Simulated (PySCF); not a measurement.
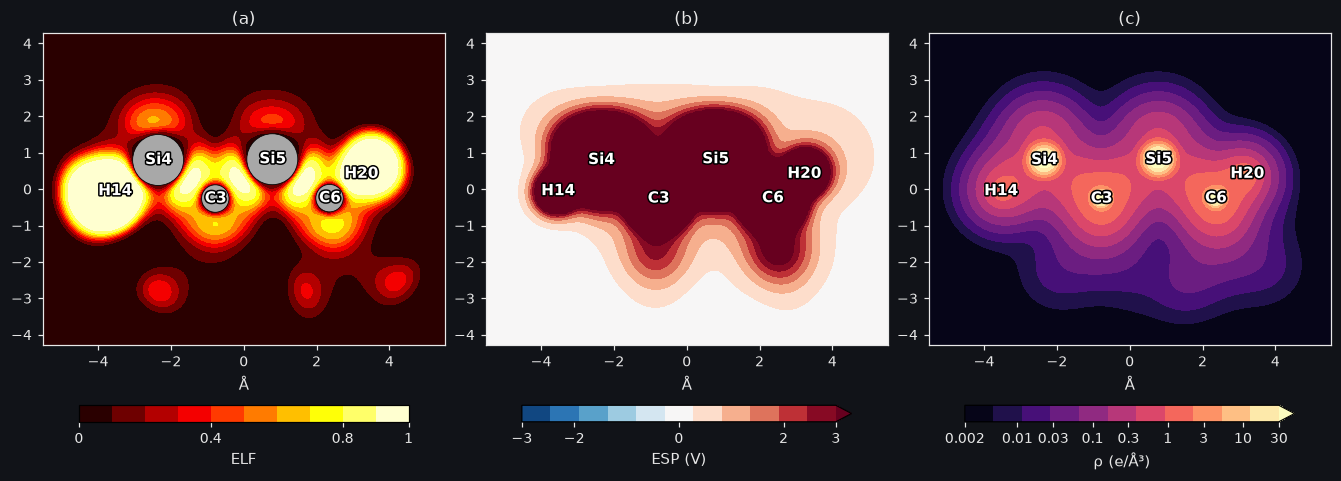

Figure. C3H16Si4 (SMILES C[SiH2][C@H]([SiH3])[SiH2]C[SiH3]). (a) electron localisation function; (b) electrostatic potential; (c) electron density on the plane of atoms C3, Si5 and C6. Grey discs cover the atomic cores in the ELF map.

Geometry: GFN2-xTB.

All numbers below come from PBE0/pcSseg-1, SCF density, gas phase, non-relativistic (PySCF).

The calculation's input:

```
{"job": {"kind": "nmr", "xc": "PBE0", "basis": "pcSseg-1"}, "charge": 0, "multiplicity": 1}
C      2.561563    -0.404579    -1.202986
Si     1.309439     0.947483    -0.759423
C      0.319337     0.463712     0.795721
Si     1.398106     0.369265     2.357822
Si    -0.731003    -1.107983     0.583653
C     -1.926332    -0.943585    -0.884369
Si    -3.071784     0.566369    -0.834843
H      3.126192    -0.139597    -2.091595
H      2.069653    -1.353343    -1.395904
H      3.272181    -0.559635    -0.396865
H      0.409442     1.164690    -1.904847
H      2.023662     2.213028    -0.516803
H     -0.387492     1.282254     0.961320
H      2.177599     1.602215     2.515197
H      2.319949    -0.767215     2.281272
H      0.553269     0.202491     3.544719
H     -1.522692    -1.351260     1.801027
H      0.133267    -2.282773     0.377897
H     -1.356561    -0.923804    -1.813124
H     -2.536964    -1.845466    -0.925378
H     -4.057097     0.477015    -1.919077
H     -3.786053     0.615534     0.444044
H     -2.302433     1.802170    -1.007379
```

Launched as:

```sh
OMP_NUM_THREADS=1 python probes_run.py task.json out
```

Read the bonding off the picture.

Answer.
- Atoms in the plane: C, Si and H.
- C–Si (1.90 Å): ρ at the midpoint is about 0.87 e/Å³; the ELF peaks at about 0.95 between the atoms: localised, covalent bonding.
- C–H (1.09 Å): the density is about 1.9 e/Å³ at the midpoint; the ELF climbs to about 1 towards the hydrogen, as it does in any bond to H: a covalent bond by its length.
- Si–H (1.47 Å): the density is about 0.8 e/Å³ at the midpoint; the ELF climbs to about 1 towards the hydrogen.
- The potential has no marked negative region in this plane.

Run time: the PBE0/pcSseg-1 NMR shielding run behind this (23 atoms in its input) took 1.9 min on one thread of Arm Neoverse N1, with a peak memory of 1 GiB. The host was shared with other jobs, which can slow a run.
